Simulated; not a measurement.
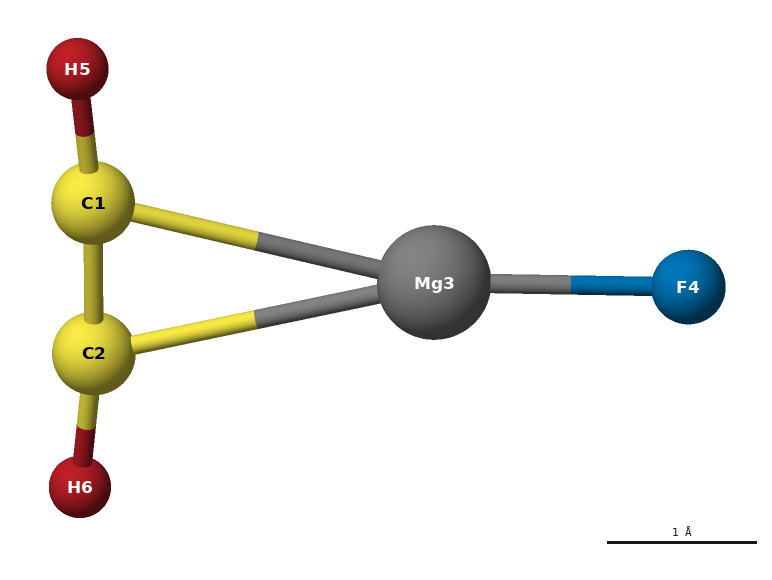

The atoms are numbered. Charge +1, singlet. Computed geometry: PBE0-D4/def2-TZVP optimisation. No frequency run is at hand to confirm it as a minimum.

Which atoms are bonded, and how long are the bonds?

| bond | length (Å) |
| --- | --- |
| C1–C2 | 1.208 |
| C1–Mg3 | 2.372 |
| C1–H5 | 1.077 |
| C2–Mg3 | 2.371 |
| C2–H6 | 1.077 |
| Mg3–F4 | 1.712 |

The PBE0-D4/def2-TZVP run behind this (6 atoms in its input) took 14 s (wall time) on 2 threads of Arm Neoverse V2. The host was shared with other jobs. The program was a development build.
